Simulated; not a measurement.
A series of calculations on CH₆ClNOSi₂

### Relaxation

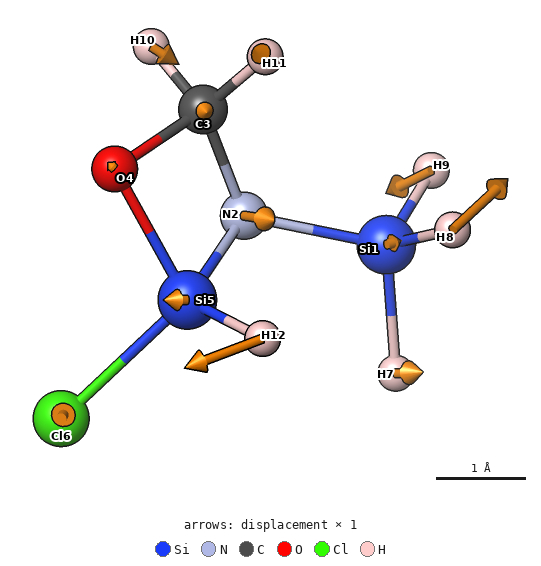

This is a relaxation of CH6ClNOSi2. The starting structure is drawn; orange arrows show the displacements, at their true length. The two geometries are superimposed by the best rigid fit.

The picture is a ball-and-stick view, seen at a tilt.

The run was meant to prepare an end point of a later path (torsion) calculation, from a guessed geometry; whether the relaxed structure still is that end point isn't judged here.

These are results of RKS LDA/def2-SVP, not measurements. (no spin polarisation; force threshold 0.015 eV/Å; at most 40 steps)

Question: Which element moves most?

Answer: Hydrogen: up to 1.14 Å, against 0.70 Å for nitrogen.

Question: Describe the change and its energy.

Answer: The largest move after the best rigid fit is that of H8, 1.14 Å. Largest moves by element: H 1.14 Å, N 0.70 Å, Cl 0.44 Å, Si 0.33 Å, C 0.23 Å, O 0.12 Å. Some distances before and after: Si1–Si5 2.722 → 3.269 Å, Si1–H9 1.421 → 1.510 Å, N2–Si5 1.647 → 1.731 Å, Si1–H8 1.427 → 1.509 Å. Bond angles that change, for instance: Si1–N2–Si5 111.3° → 141.3°, Cl6–Si5–H12 116.2° → 105.8°, O4–Si5–Cl6 106.8° → 115.4°. Over 12 geometry steps the energy falls by 1.157 eV. Largest force component: 3.1 eV/Å at the start, 0.013 eV/Å at the end.

### Relaxation

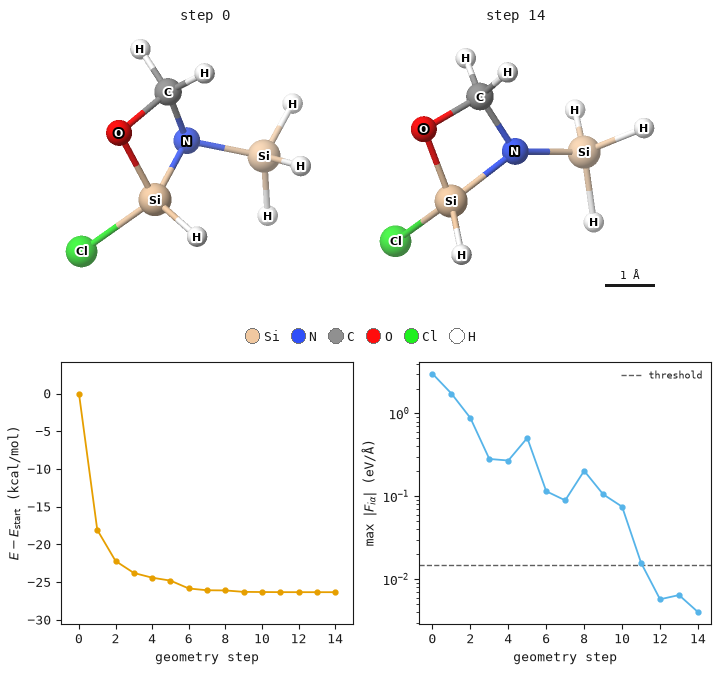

First and last geometry of a relaxation of CH$_{6}$ClNOSi$_{2}$, with the history of the run. Style: ball-and-stick. Shown at a tilt.

The run was meant to prepare an end point of a later path (torsion) calculation, from a guessed geometry; whether the relaxed structure still is that end point isn't judged here.

Level of theory: RKS LDA/def2-SVP.

Input
```yaml
crystal:
  periodic: [false, false, false]
  atoms:
    - { symbol: Si, position_ang: [-1.0317, -0.4366, -1.1351] }
    - { symbol: "N", position_ang: [0.2477, 0.3099, -0.4067] }
    - { symbol: C, position_ang: [0.11253, 1.08189, 0.79851] }
    - { symbol: O, position_ang: [0.93723, 2.22021, 0.3442] }
    - { symbol: Si, position_ang: [0.73113, 1.6344, -1.25744] }
    - { symbol: Cl, position_ang: [2.60238, 1.4973, -2.08194] }
    - { symbol: H, position_ang: [-2.1462, 0.6014, -1.2802] }
    - { symbol: H, position_ang: [-1.4944, -1.5461, -0.3667] }
    - { symbol: H, position_ang: [-0.6561, -0.847, -2.4426] }
    - { symbol: H, position_ang: [0.6269, 0.68689, 1.69915] }
    - { symbol: H, position_ang: [-0.8857, 1.43814, 1.1116] }
    - { symbol: H, position_ang: [-0.26178, 2.42309, -2.01946] }
basis:
  gaussian: { orbitals: def2-SVP }
hamiltonian:
  xc: lda
relax:
  f_tol: 0.015
  max_steps: 40
```

Run as
```bash
dft run input.yaml --threads 2 --pin off --max-ram 3072MiB --backend cpu --events-out ev --progress --plain --runs-dir out
```

**Did the run converge, and what did it change?**

It converged. Over 14 geometry steps the energy falls by 26.3 kcal/mol. Largest force component: 3 eV/Å at the start, 0.004 eV/Å at the end. The largest move after the best rigid fit is that of H7, 1.21 Å. Largest moves by element: H 1.21 Å, N 0.73 Å, Cl 0.48 Å, Si 0.33 Å, C 0.24 Å, O 0.13 Å. Some distances before and after: Si1–Si5 2.722 → 3.267 Å, N2–Si5 1.647 → 1.731 Å, Si1–H8 1.427 → 1.510 Å, Si1–H9 1.421 → 1.504 Å. Bond angles that change, for instance: Si1–N2–Si5 111.3° → 141.1°, Cl6–Si5–H12 116.2° → 105.8°, O4–Si5–Cl6 106.8° → 115.3°.

### Path

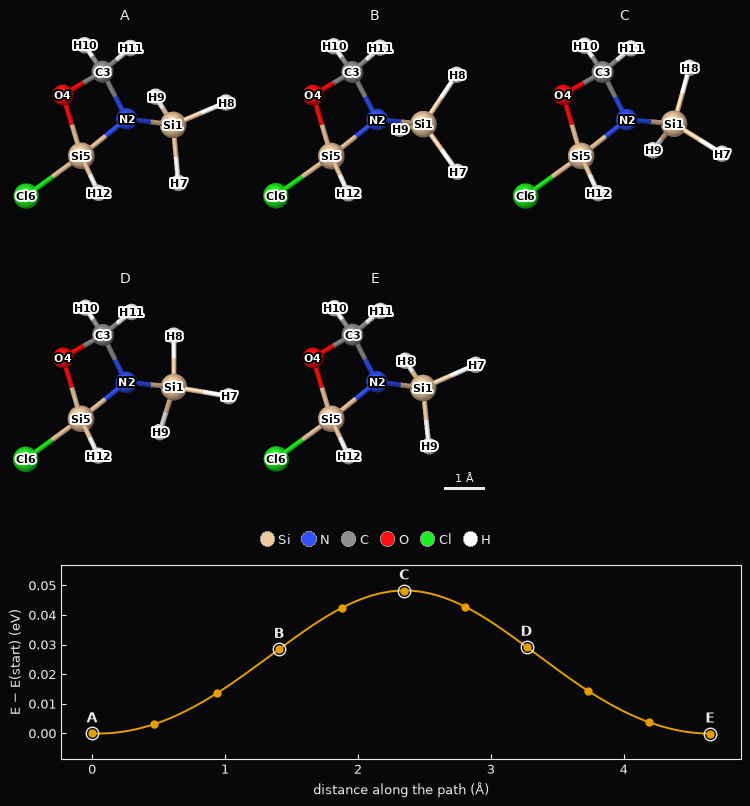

A nudged-elastic-band calculation for CH6ClNOSi2. Images are numbered from 0 (start) to 10 (end). Frames A to E are images 0, 3, 5, 7, 10. The picture is a ball-and-stick view, seen from a free direction.

The calculation used an electronic-structure code, RKS LDA/def2-SVP. Set-up: 9 movable images; climbing image; force threshold 0.03 eV/Å; iteration limit 60; starting path through a guess of the saddle point.

What happens along the path, and what is the barrier?

The barrier is about 0.048 eV in both directions, with image 5 at the top; the ends have the same energy. The motion is a rotation about the Si1–N2 bond by about 120°. No bond forms or breaks between the ends. Among the angles between lasting bonds that change up to the highest image: N2–Si1–H7 106.1° → 111.9°, N2–Si1–H8 112.0° → 106.3°. The band is converged. At the top, the vibrational analysis gives one imaginary mode (112i cm⁻¹), as a transition state must have.

Wall-clock times: LDA/def2-SVP relaxation (2 runs, 12 atoms), 11 to 13 s each; LDA/def2-SVP vibrational analysis, 36 s; LDA/def2-SVP path search (12 atoms), 1.9 min. They ran on 2 threads of AMD EPYC 9R45 (Zen 5). This isn't a like-for-like benchmark. The hosts were shared, and the program was a development build.
